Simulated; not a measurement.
# B₂O₃ glass: pair distribution functions

A B₂O₃ glass at 1.86 g/cm³. 120 atoms were melted at 3000 K with Guillot and Sator's pair potential (2007) with the boron terms of Wang and co-workers (2018) and cooled to 300 K at 20 K/ps. After that cell and atoms were relaxed with PBEsol, which took the density from 1.80 to 1.86 g/cm³. g(r) compares the number of pairs at each distance with that of a uniform spread of atoms, here smoothed by 0.07 Å.

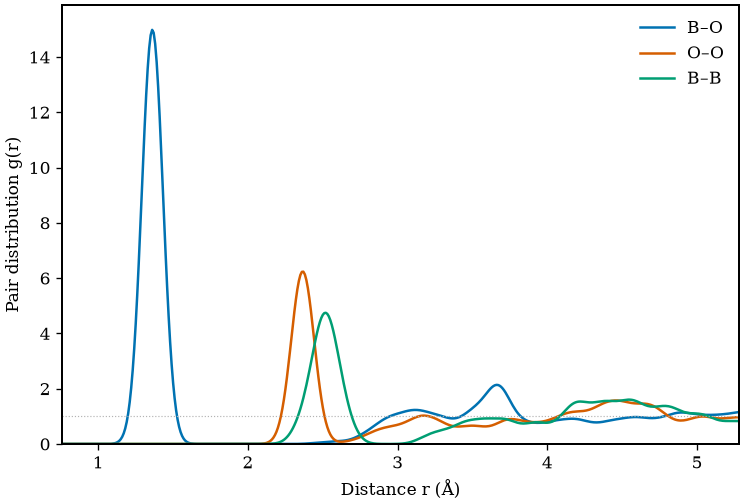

The B–O bonds average 1.37 Å, with a spread of 0.01 Å, and no B–O pair lies between 1.40 and 2.47 Å, so neighbours can be counted without a choice of cutoff: every B atom has three. Real B₂O₃ glass holds many flat rings of three boron atoms (boroxol rings); in this cell there are none. Beyond 5.3 Å, half the width of the box, the cell's own copies would show.

Unless a measurement is named, the values are calculated.

Cost of the run (cell relaxation, PBEsol, B2O3, 120 atoms, k-mesh 1×1×1, cutoff 420 eV): 6.3 min of wall time on 4 threads of Intel Xeon Platinum 8375C at 2.90GHz (Ice Lake), shared host.
